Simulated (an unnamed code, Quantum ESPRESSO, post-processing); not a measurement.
# Cd(0001), 4 layers, one monolayer of Na on fcc sites against a metal electrode, part 3 of 6

Aim: potential against charge for Cd(0001), 4 layers, one monolayer of Na on fcc sites facing a metal electrode, and the capacitance that follows.

Quantum ESPRESSO 7.5; plane-wave DFT, PBE, GBRV ultrasoft pseudopotentials; geometry by the unnamed code with PAW datasets.

So far. Step 3 (SCF with pw.x: charge -0.0231 e): Gauss's law asks for a slope of 180.95 q/A = -0.544 eV/Å in the gap; the run gives -0.542. Step 4 (Ground state: charge -0.0115 e): The electrode's potential over the Fermi level goes from 0.953 to 2.084 eV, the far face's from 3.817 to 3.811 eV.

### Step 5. SCF with pw.x

q2.in reads:

```
&control
  prefix = 'q2'
  outdir = './out'
  pseudo_dir = './pseudo'
  calculation = 'scf'
  tprnfor = .true.
/
&system
  ibrav = 0
  nat = 5
  ntyp = 2
  ecutwfc = 40
  ecutrho = 200
  occupations = 'smearing'
  smearing = 'mv'
  degauss = 0.02
  assume_isolated = 'esm'
  esm_bc = 'bc3'
  tot_charge = 0.0
/
&electrons
  conv_thr = 1e-08
  mixing_beta = 0.4
  electron_maxstep = 120
  mixing_mode = 'local-TF'
  startingpot = 'file'
/
ATOMIC_SPECIES
  Cd  112.4140  cd_pbe_v1.uspp.F.UPF
  Na  22.9898  na_pbe_v1.5.uspp.F.UPF
CELL_PARAMETERS angstrom
  2.98000000001292 0.00000000000000 0.00000000000000
  1.49000000000646 2.58075570328881 0.00000000000000
  0.00000000000000 0.00000000000000 26.43042000000000
ATOMIC_POSITIONS crystal
  Cd  0.666666666667 0.666666666667 -0.193431168878
  Cd  -0.000000000000 -0.000000000000 -0.087108984078
  Cd  0.666666666667 0.666666666667 0.024482020525
  Cd  -0.000000000000 -0.000000000000 0.133933267981
  Na  0.333333333333 0.333333333333 0.247202542924
K_POINTS automatic
  12 12 1 0 0 0
```

Started as:

```console
$ cp -r out/q1.save out/q2.save
$ OMP_NUM_THREADS=1 mpirun -n 4 pw.x -nk 4 -in q2.in > q2.out
```

Output:

```text
[banner, memory and clock lines left out]
Program PWSCF v.7.5 starts
[...]
Message from routine setup:
[...]
number of electrons       =        57.00
     number of Kohn-Sham states=           35
     kinetic-energy cutoff     =      40.0000  Ry
     charge density cutoff     =     200.0000  Ry
[...]
number of k points=    19  Marzari-Vanderbilt smearing, width (Ry)=  0.0200
[...]
Dense  grid:    65541 G-vectors     FFT dimensions: (  25,  25, 225)
[...]
The initial density is read from file :
[...]
negative rho (up, down):  8.926E-02 0.000E+00
     Starting wfcs are   41 randomized atomic wfcs
[...]
negative rho (up, down):  8.973E-02 0.000E+00
[...]
estimated scf accuracy    <       0.62484812 Ry
[...]
negative rho (up, down):  9.033E-02 0.000E+00
[...]
estimated scf accuracy    <       0.27050274 Ry
[...]
negative rho (up, down):  8.945E-02 0.000E+00
[...]
estimated scf accuracy    <       0.00229639 Ry
[...]
negative rho (up, down):  8.885E-02 0.000E+00
[...]
estimated scf accuracy    <       0.00811098 Ry
[...]
negative rho (up, down):  8.883E-02 0.000E+00
[...]
estimated scf accuracy    <       0.00494525 Ry
[...]
negative rho (up, down):  8.912E-02 0.000E+00
[...]
estimated scf accuracy    <       0.00740543 Ry
[...]
negative rho (up, down):  8.902E-02 0.000E+00
[...]
estimated scf accuracy    <       0.00036381 Ry
[...]
negative rho (up, down):  8.903E-02 0.000E+00
[...]
estimated scf accuracy    <       0.00018380 Ry
[...]
negative rho (up, down):  8.911E-02 0.000E+00
[...]
estimated scf accuracy    <       0.00007682 Ry
[...]
negative rho (up, down):  8.923E-02 0.000E+00
[...]
estimated scf accuracy    <       0.00003970 Ry
[...]
negative rho (up, down):  8.923E-02 0.000E+00
[...]
estimated scf accuracy    <       0.00002638 Ry
[...]
negative rho (up, down):  8.926E-02 0.000E+00
[...]
estimated scf accuracy    <       0.00001211 Ry
[...]
negative rho (up, down):  8.926E-02 0.000E+00
[...]
estimated scf accuracy    <       0.00001055 Ry
[...]
negative rho (up, down):  8.926E-02 0.000E+00
[...]
estimated scf accuracy    <       0.00000331 Ry
[...]
negative rho (up, down):  8.925E-02 0.000E+00
[...]
estimated scf accuracy    <       0.00000320 Ry
[...]
negative rho (up, down):  8.928E-02 0.000E+00
[...]
estimated scf accuracy    <       0.00000051 Ry
[...]
negative rho (up, down):  8.927E-02 0.000E+00
[...]
estimated scf accuracy    <       0.00000031 Ry
[...]
negative rho (up, down):  8.927E-02 0.000E+00
[...]
estimated scf accuracy    <       0.00000009 Ry
[...]
negative rho (up, down):  8.928E-02 0.000E+00
[...]
estimated scf accuracy    <       0.00000005 Ry
[...]
negative rho (up, down):  8.928E-02 0.000E+00
[...]
the Fermi energy is    -3.2683 ev
!    total energy              =    -554.20627692 Ry
     estimated scf accuracy    <          7.2E-09 Ry
     smearing contrib. (-TS)   =       0.00005904 Ry
     internal energy E=F+TS    =    -554.20633596 Ry
[...]
one-electron contribution =  -59413.71796985 Ry
     hartree contribution      =   29728.25579279 Ry
     xc contribution           =    -171.80971977 Ry
     ewald contribution        =   29303.06556087 Ry
     convergence has been achieved in  20 iterations
     negative rho (up, down):  8.928E-02 0.000E+00
[...]
Total force =     0.007579     Total SCF correction =     0.000364
[...]
```

Numbers from this step:

* Fermi energy: -3.268 eV
* vacuum line at the lower end of the cell, over the Fermi level: 3.813 eV
* slope of the potential above: -1.12e-4 eV/Å
* vacuum line at the upper end of the cell, over the Fermi level: 3.268 eV

The run needed 20 iterations to bring the estimated error under 1e-08 Ry.

The electrode's potential over the Fermi level goes from 2.084 to 3.268 eV, the far face's from 3.811 to 3.813 eV.

### Step 6. SCF with pw.x: charge 0.0115 e

q3.in, as its differences from the input of step 5:

```diff
@@ -1,3 +1,3 @@
 &control
-  prefix = 'q2'
+  prefix = 'q3'
   outdir = './out'
@@ -18,3 +18,3 @@
   esm_bc = 'bc3'
-  tot_charge = 0.0
+  tot_charge = 0.0115
 /
```

Started as:

```console
$ cp -r out/q2.save out/q3.save
$ OMP_NUM_THREADS=1 mpirun -n 4 pw.x -nk 4 -in q3.in > q3.out
```

Output:

```text
[banner, memory and clock lines left out]
Program PWSCF v.7.5 starts
[...]
Message from routine setup:
[...]
number of electrons       =        56.99
     number of Kohn-Sham states=           34
     kinetic-energy cutoff     =      40.0000  Ry
     charge density cutoff     =     200.0000  Ry
[...]
number of k points=    19  Marzari-Vanderbilt smearing, width (Ry)=  0.0200
[...]
Dense  grid:    65541 G-vectors     FFT dimensions: (  25,  25, 225)
[...]
The initial density is read from file :
[...]
negative rho (up, down):  8.927E-02 0.000E+00
     Starting wfcs are   41 randomized atomic wfcs
[...]
negative rho (up, down):  8.973E-02 0.000E+00
[...]
estimated scf accuracy    <       0.61178003 Ry
[...]
negative rho (up, down):  9.039E-02 0.000E+00
[...]
estimated scf accuracy    <       0.26887157 Ry
[...]
negative rho (up, down):  8.951E-02 0.000E+00
[...]
estimated scf accuracy    <       0.00229716 Ry
[...]
negative rho (up, down):  8.887E-02 0.000E+00
[...]
estimated scf accuracy    <       0.00808758 Ry
[...]
negative rho (up, down):  8.882E-02 0.000E+00
[...]
estimated scf accuracy    <       0.00430025 Ry
[...]
negative rho (up, down):  8.910E-02 0.000E+00
[...]
estimated scf accuracy    <       0.00694489 Ry
[...]
negative rho (up, down):  8.902E-02 0.000E+00
[...]
estimated scf accuracy    <       0.00019768 Ry
[...]
negative rho (up, down):  8.902E-02 0.000E+00
[...]
estimated scf accuracy    <       0.00014772 Ry
[...]
negative rho (up, down):  8.901E-02 0.000E+00
[...]
estimated scf accuracy    <       0.00014581 Ry
[...]
negative rho (up, down):  8.910E-02 0.000E+00
[...]
estimated scf accuracy    <       0.00011332 Ry
[...]
negative rho (up, down):  8.915E-02 0.000E+00
[...]
estimated scf accuracy    <       0.00010360 Ry
[...]
negative rho (up, down):  8.924E-02 0.000E+00
[...]
estimated scf accuracy    <       0.00016576 Ry
[...]
negative rho (up, down):  8.920E-02 0.000E+00
[...]
estimated scf accuracy    <       0.00063569 Ry
[...]
negative rho (up, down):  8.923E-02 0.000E+00
[...]
estimated scf accuracy    <       0.00069141 Ry
[...]
negative rho (up, down):  8.919E-02 0.000E+00
[...]
estimated scf accuracy    <       0.00030300 Ry
[...]
negative rho (up, down):  8.922E-02 0.000E+00
[...]
estimated scf accuracy    <       0.00038279 Ry
[...]
negative rho (up, down):  8.926E-02 0.000E+00
[...]
estimated scf accuracy    <       0.00024154 Ry
[...]
negative rho (up, down):  8.921E-02 0.000E+00
[...]
estimated scf accuracy    <       0.00041272 Ry
[...]
negative rho (up, down):  8.917E-02 0.000E+00
[...]
estimated scf accuracy    <       0.00028754 Ry
[...]
negative rho (up, down):  8.929E-02 0.000E+00
[...]
estimated scf accuracy    <       0.00017486 Ry
[...]
negative rho (up, down):  8.921E-02 0.000E+00
[...]
estimated scf accuracy    <       0.00000474 Ry
[...]
negative rho (up, down):  8.923E-02 0.000E+00
[...]
estimated scf accuracy    <       0.00000207 Ry
[...]
negative rho (up, down):  8.926E-02 0.000E+00
[...]
estimated scf accuracy    <       0.00000104 Ry
[...]
negative rho (up, down):  8.928E-02 0.000E+00
[...]
estimated scf accuracy    <       0.00000018 Ry
[...]
negative rho (up, down):  8.928E-02 0.000E+00
[...]
estimated scf accuracy    <       0.00000010 Ry
[...]
negative rho (up, down):  8.929E-02 0.000E+00
[...]
estimated scf accuracy    <       0.00000005 Ry
[...]
negative rho (up, down):  8.929E-02 0.000E+00
[...]
the Fermi energy is    -4.4960 ev
!    total energy              =    -554.20273078 Ry
     estimated scf accuracy    <          6.2E-09 Ry
     smearing contrib. (-TS)   =       0.00010526 Ry
     internal energy E=F+TS    =    -554.20283604 Ry
[...]
one-electron contribution =  -59408.56726646 Ry
     hartree contribution      =   29723.10538112 Ry
     xc contribution           =    -171.80651157 Ry
     ewald contribution        =   29303.06556087 Ry
     convergence has been achieved in  27 iterations
     negative rho (up, down):  8.929E-02 0.000E+00
[...]
Total force =     0.007419     Total SCF correction =     0.000484
[...]
```

This step gave:

```
Fermi energy                                                   : -4.496 eV
vacuum line at the lower end of the cell, over the Fermi level : 3.809 eV
slope of the potential above                                   : 0.2701 eV/Å
vacuum line at the upper end of the cell, over the Fermi level : 4.496 eV
```

The electrode's potential over the Fermi level goes from 3.268 to 4.496 eV, the far face's from 3.813 to 3.809 eV.

### Step 7. SCF with pw.x: charge 0.0231 e

q4.in, as its differences from the input of step 6:

```diff
@@ -1,3 +1,3 @@
 &control
-  prefix = 'q3'
+  prefix = 'q4'
   outdir = './out'
@@ -18,3 +18,3 @@
   esm_bc = 'bc3'
-  tot_charge = 0.0115
+  tot_charge = 0.0231
 /
```

Started as:

```console
$ cp -r out/q3.save out/q4.save
$ OMP_NUM_THREADS=1 mpirun -n 4 pw.x -nk 4 -in q4.in > q4.out
```

Output:

```text
[banner, memory and clock lines left out]
Program PWSCF v.7.5 starts
[...]
Message from routine setup:
[...]
number of electrons       =        56.98
     number of Kohn-Sham states=           34
     kinetic-energy cutoff     =      40.0000  Ry
     charge density cutoff     =     200.0000  Ry
[...]
number of k points=    19  Marzari-Vanderbilt smearing, width (Ry)=  0.0200
[...]
Dense  grid:    65541 G-vectors     FFT dimensions: (  25,  25, 225)
[...]
The initial density is read from file :
[...]
negative rho (up, down):  8.927E-02 0.000E+00
     Starting wfcs are   41 randomized atomic wfcs
[...]
negative rho (up, down):  8.976E-02 0.000E+00
[...]
estimated scf accuracy    <       0.61714494 Ry
[...]
negative rho (up, down):  9.050E-02 0.000E+00
[...]
estimated scf accuracy    <       0.27651511 Ry
[...]
negative rho (up, down):  8.962E-02 0.000E+00
[...]
estimated scf accuracy    <       0.00231537 Ry
[...]
negative rho (up, down):  8.889E-02 0.000E+00
[...]
estimated scf accuracy    <       0.00766307 Ry
[...]
negative rho (up, down):  8.883E-02 0.000E+00
[...]
estimated scf accuracy    <       0.00436270 Ry
[...]
negative rho (up, down):  8.908E-02 0.000E+00
[...]
estimated scf accuracy    <       0.00664620 Ry
[...]
negative rho (up, down):  8.901E-02 0.000E+00
[...]
estimated scf accuracy    <       0.00010494 Ry
[...]
negative rho (up, down):  8.901E-02 0.000E+00
[...]
estimated scf accuracy    <       0.00011793 Ry
[...]
negative rho (up, down):  8.905E-02 0.000E+00
[...]
estimated scf accuracy    <       0.00013065 Ry
[...]
negative rho (up, down):  8.920E-02 0.000E+00
[...]
estimated scf accuracy    <       0.00005168 Ry
[...]
negative rho (up, down):  8.929E-02 0.000E+00
[...]
estimated scf accuracy    <       0.00001655 Ry
[...]
negative rho (up, down):  8.924E-02 0.000E+00
[...]
estimated scf accuracy    <       0.00005946 Ry
[...]
negative rho (up, down):  8.919E-02 0.000E+00
[...]
estimated scf accuracy    <       0.00002702 Ry
[...]
negative rho (up, down):  8.928E-02 0.000E+00
[...]
estimated scf accuracy    <       0.00000843 Ry
[...]
negative rho (up, down):  8.927E-02 0.000E+00
[...]
estimated scf accuracy    <       0.00000211 Ry
[...]
negative rho (up, down):  8.927E-02 0.000E+00
[...]
estimated scf accuracy    <       0.00001042 Ry
[...]
negative rho (up, down):  8.928E-02 0.000E+00
[...]
estimated scf accuracy    <       0.00000094 Ry
[...]
negative rho (up, down):  8.928E-02 0.000E+00
[...]
estimated scf accuracy    <       0.00000020 Ry
[...]
negative rho (up, down):  8.928E-02 0.000E+00
[...]
estimated scf accuracy    <       0.00000011 Ry
[...]
negative rho (up, down):  8.929E-02 0.000E+00
[...]
estimated scf accuracy    <       0.00000003 Ry
[...]
negative rho (up, down):  8.929E-02 0.000E+00
[...]
estimated scf accuracy    <       0.00000013 Ry
[...]
negative rho (up, down):  8.929E-02 0.000E+00
[...]
estimated scf accuracy    <       0.00000002 Ry
[...]
negative rho (up, down):  8.929E-02 0.000E+00
[...]
the Fermi energy is    -5.7687 ev
!    total energy              =    -554.19824365 Ry
     estimated scf accuracy    <          4.4E-09 Ry
     smearing contrib. (-TS)   =       0.00014554 Ry
     internal energy E=F+TS    =    -554.19838919 Ry
[...]
one-electron contribution =  -59403.23573033 Ry
     hartree contribution      =   29717.77497104 Ry
     xc contribution           =    -171.80319076 Ry
     ewald contribution        =   29303.06556087 Ry
     convergence has been achieved in  23 iterations
     negative rho (up, down):  8.929E-02 0.000E+00
[...]
Total force =     0.007740     Total SCF correction =     0.000233
[...]
```

Read from the output:

- Fermi energy: -5.769 eV
- vacuum line at the lower end of the cell, over the Fermi level: 3.806 eV
- slope of the potential above: 0.5427 eV/Å
- vacuum line at the upper end of the cell, over the Fermi level: 5.768 eV

The electrode's potential over the Fermi level goes from 4.496 to 5.768 eV, the far face's from 3.809 to 3.806 eV.

### Step 8. SCF with pw.x: charge 0.0461 e

q5.in, as its differences from the input of step 7:

```diff
@@ -1,3 +1,3 @@
 &control
-  prefix = 'q4'
+  prefix = 'q5'
   outdir = './out'
@@ -18,3 +18,3 @@
   esm_bc = 'bc3'
-  tot_charge = 0.0231
+  tot_charge = 0.0461
 /
```

Started as:

```console
$ cp -r out/q4.save out/q5.save
$ OMP_NUM_THREADS=1 mpirun -n 4 pw.x -nk 4 -in q5.in > q5.out
```

Output:

```text
[banner, memory and clock lines left out]
Program PWSCF v.7.5 starts
[...]
Message from routine setup:
[...]
number of electrons       =        56.95
     number of Kohn-Sham states=           34
     kinetic-energy cutoff     =      40.0000  Ry
     charge density cutoff     =     200.0000  Ry
[...]
number of k points=    19  Marzari-Vanderbilt smearing, width (Ry)=  0.0200
[...]
Dense  grid:    65541 G-vectors     FFT dimensions: (  25,  25, 225)
[...]
The initial density is read from file :
[...]
negative rho (up, down):  8.926E-02 0.000E+00
     Starting wfcs are   41 randomized atomic wfcs
[...]
negative rho (up, down):  9.075E-02 0.000E+00
[...]
estimated scf accuracy    <       2.51744315 Ry
[...]
negative rho (up, down):  9.397E-02 0.000E+00
[...]
estimated scf accuracy    <       1.33992704 Ry
[...]
negative rho (up, down):  9.148E-02 0.000E+00
[...]
estimated scf accuracy    <       0.02035976 Ry
[...]
negative rho (up, down):  8.890E-02 0.000E+00
[...]
estimated scf accuracy    <       0.01954225 Ry
[...]
negative rho (up, down):  8.872E-02 0.000E+00
[...]
estimated scf accuracy    <       0.00633196 Ry
[...]
negative rho (up, down):  8.902E-02 0.000E+00
[...]
estimated scf accuracy    <       0.00613811 Ry
[...]
negative rho (up, down):  8.971E-02 0.000E+00
[...]
estimated scf accuracy    <       0.00187557 Ry
[...]
negative rho (up, down):  8.894E-02 0.000E+00
[...]
estimated scf accuracy    <       0.00141646 Ry
[...]
negative rho (up, down):  8.882E-02 0.000E+00
[...]
estimated scf accuracy    <       0.00082920 Ry
[...]
negative rho (up, down):  8.923E-02 0.000E+00
[...]
estimated scf accuracy    <       0.00010028 Ry
[...]
negative rho (up, down):  8.942E-02 0.000E+00
[...]
estimated scf accuracy    <       0.00005575 Ry
[...]
negative rho (up, down):  8.950E-02 0.000E+00
[...]
estimated scf accuracy    <       0.00011505 Ry
[...]
negative rho (up, down):  8.927E-02 0.000E+00
[...]
estimated scf accuracy    <       0.00002456 Ry
[...]
negative rho (up, down):  8.923E-02 0.000E+00
[...]
estimated scf accuracy    <       0.00001545 Ry
[...]
negative rho (up, down):  8.927E-02 0.000E+00
[...]
estimated scf accuracy    <       0.00000065 Ry
[...]
negative rho (up, down):  8.926E-02 0.000E+00
[...]
estimated scf accuracy    <       0.00000038 Ry
[...]
negative rho (up, down):  8.928E-02 0.000E+00
[...]
estimated scf accuracy    <       0.00000034 Ry
[...]
negative rho (up, down):  8.929E-02 0.000E+00
[...]
estimated scf accuracy    <       0.00000010 Ry
[...]
negative rho (up, down):  8.929E-02 0.000E+00
[...]
estimated scf accuracy    <       0.00000002 Ry
[...]
negative rho (up, down):  8.929E-02 0.000E+00
[...]
estimated scf accuracy    <       0.00000001 Ry
[...]
negative rho (up, down):  8.930E-02 0.000E+00
[...]
the Fermi energy is    -8.3700 ev
!    total energy              =    -554.18623582 Ry
     estimated scf accuracy    <          3.8E-09 Ry
     smearing contrib. (-TS)   =       0.00019479 Ry
     internal energy E=F+TS    =    -554.18643061 Ry
[...]
one-electron contribution =  -59392.35421817 Ry
     hartree contribution      =   29706.89817409 Ry
     xc contribution           =    -171.79594740 Ry
     ewald contribution        =   29303.06556087 Ry
     convergence has been achieved in  21 iterations
     negative rho (up, down):  8.930E-02 0.000E+00
[...]
Total force =     0.007660     Total SCF correction =     0.000471
[...]
```

Numbers from this step:

- Fermi energy: -8.37 eV
- vacuum line at the lower end of the cell, over the Fermi level: 3.815 eV
- slope of the potential above: 1.083 eV/Å
- vacuum line at the upper end of the cell, over the Fermi level: 8.369 eV

The electrode's potential over the Fermi level goes from 5.768 to 8.369 eV, the far face's from 3.806 to 3.815 eV.

Gauss's law asks for a slope of 180.95 q/A = 1.085 eV/Å in the gap; the run gives 1.083.

Each curve counts from the Fermi level of its own run.

The potential energy (potential at -0.0231 e) oscillates, so the rows of the table below give means over windows of 2.5 Å about each position, cut where the curve ends. Its maxima inside the range that stand out by 2 % of the span (Å: eV): -3.8: 1.14, -0.8: 1.62, 2.1: 1.41, 5.0: 1.50, 6.6: 36.6, 9.1: 2.86. Its minima: -5.0: -13.9, -2.4: -14.0, 0.6: -14.1, 3.5: -14.2, 5.8: -1.01, 7.3: -1.06.

The runs together. Potential energy against z; means over each step:

```tsv
z (Å)	potential at -0.0231 e (eV)	potential at -0.0115 e (eV)	potential at 0 e (eV)	potential at 0.0115 e (eV)	potential at 0.0231 e (eV)	potential at 0.0461 e (eV)
-12.5	3.82	3.81	3.81	3.81	3.81	3.82
-10.0	3.81	3.81	3.81	3.81	3.81	3.81
-7.5	3.36	3.36	3.36	3.36	3.36	3.37
-5.0	-6.61	-6.61	-6.61	-6.61	-6.61	-6.61
-2.5	-6.65	-6.65	-6.65	-6.65	-6.65	-6.64
0.0	-5.87	-5.87	-5.87	-5.87	-5.87	-5.86
2.5	-4.97	-4.97	-4.97	-4.97	-4.97	-4.97
5.0	0.105	0.107	0.110	0.113	0.117	0.127
7.5	10.5	10.5	10.5	10.5	10.5	10.5
10.0	2.56	2.85	3.19	3.57	3.98	4.85
12.5	1.50	2.36	3.27	4.22	5.22	7.27
```

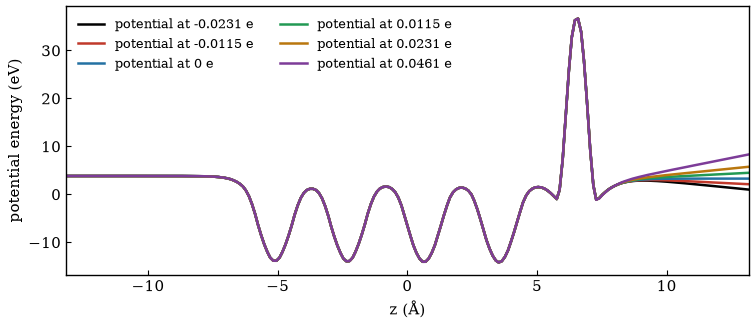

Potential energy, plotted against z.

### Step 9. Potential against charge, and the capacitance

This step gave:

```
mean capacitance (straight-line fit) : 1.938 μF/cm²
effective gap ε₀/C                   : 4.568 Å
```

Table of electrode's potential less the Fermi level by charge of the slab:

```tsv
charge of the slab (1e13 e/cm²)	electrode's potential less the Fermi level (eV)
-3.00	0.953
-1.50	2.08
0.00	3.27
1.50	4.50
3.00	5.77
5.99	8.37
```

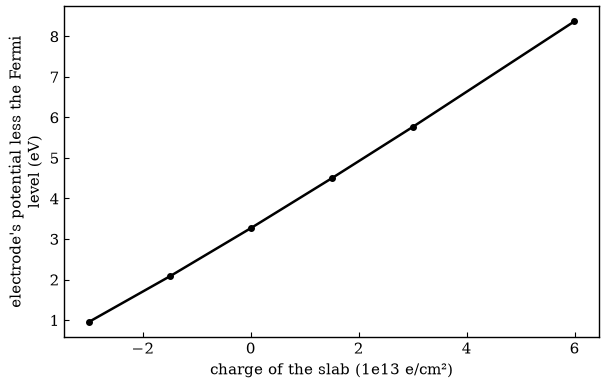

Electrode's potential less the Fermi level against charge of the slab.

The differential capacitance by charge of the slab:

```tsv
charge of the slab (1e13 e/cm²)	differential capacitance (μF/cm²)
-2.25	2.14
-0.75	2.02
0.75	1.95
2.25	1.90
4.50	1.84
```

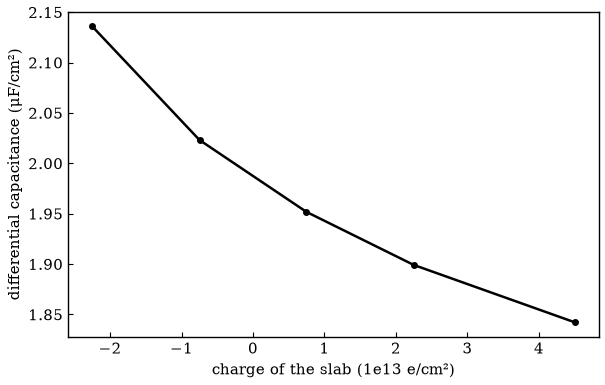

Differential capacitance, plotted against charge of the slab.

(Part 3 of 6 ends here.)

[Logs are printed without paths, hosts, clocks, repeated set-up lines and the standing remarks that a program may print on its own settings, such as how far it seeks lower states.]

[Hosts, paths, dates, database ids (printed as entryN), source tags and the programs' standing remarks are cut or masked in the printed files.]

[Maps of the electrostatic potential energy from the unnamed code leave out the sawtooth potential of an applied field or a dipole correction, so their vacuum need not be flat; planar profiles and work functions include it.]
